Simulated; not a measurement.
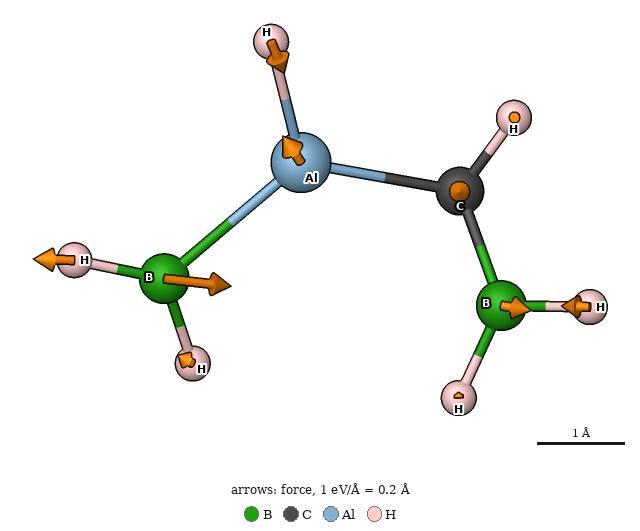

Starting geometry of CH7AlB2 with the computed forces as orange arrows. Style: ball-and-stick. Shown at a tilt.

The run prepares the start of a later molecular dynamics calculation, from a guessed geometry.

All numbers below come from an electronic-structure code, UKS PBE-D4/STO-3G.

Input file:
```yaml
crystal:
  periodic: [false, false, false]
  atoms:
    - { symbol: B, position_ang: [-1.4373, 0.9919, -0.3855] }
    - { symbol: C, position_ang: [-1.0363, 0.0873, 0.7915] }
    - { symbol: Al, position_ang: [0.9038, -0.1979, 0.6946] }
    - { symbol: B, position_ang: [1.8504, -1.0544, -0.9704] }
    - { symbol: H, position_ang: [-1.3257, 0.6917, -1.5363] }
    - { symbol: H, position_ang: [-2.0004, 2.0905, -0.167] }
    - { symbol: H, position_ang: [-1.5265, -0.8835, 0.7111] }
    - { symbol: H, position_ang: [-1.2516, 0.5789, 1.7564] }
    - { symbol: H, position_ang: [1.8659, 0.2564, 1.9754] }
    - { symbol: H, position_ang: [2.9457, -1.2358, -0.9982] }
    - { symbol: H, position_ang: [1.0773, -1.382, -1.851] }
magnetization:
  spin_polarized: true
basis:
  gaussian: { orbitals: STO-3G }
hamiltonian:
  xc: pbe
  dispersion: d4
relax:
  f_tol: 0.02
  max_steps: 40
```

Command:
```bash
dft run input.yaml --threads 1 --pin off --max-ram 2048MiB --backend cpu --events-out ev --progress --plain --runs-dir out
```

Q: Is this structure relaxed? If not, where do the atoms go?

A: It isn't relaxed: the largest force vector, on B4, is 4.17 eV/Å. The final displacements have little in common with the starting forces (cosine between the two patterns 0.10). H10 moves most after the best rigid fit: 2.14 Å. By element the largest moves are H 2.14 Å, B 1.38 Å, Al 0.38 Å, C 0.17 Å. Some distances before and after: B4–H5 3.668 → 1.296 Å, B1–B4 3.916 → 1.676 Å, B1–Al3 2.840 → 2.135 Å, B1–H5 1.195 → 1.456 Å. New bonds form: B1–B4 (3.92 → 1.68 Å), B4–H5 (3.67 → 1.30 Å). Bond angles that change, for instance: Al3–B4–H11 113.4° → 66.0°, C2–Al3–B4 123.0° → 86.6°, B1–C2–Al3 107.8° → 75.0°. Among other motions, torsion angles change about C2–Al3 by about 25°. Over 33 accepted moves (34 points after the start) the energy falls by 44.9 kcal/mol. Largest force component: 4.1 eV/Å at the start, 0.01 eV/Å at the end. The line search rejected the trial step at point 15 of the run, counted from 0.

Limits of the set-up: STO-3G is a minimal basis, so the numbers are rough.

The PBE-D4/STO-3G relaxation behind this (11 atoms in its input) took 49 s (wall time) on one thread of Intel Xeon 6975P-C (Granite Rapids), with a peak memory of 0.15 GiB. The host was shared with other jobs. The program was a development build.
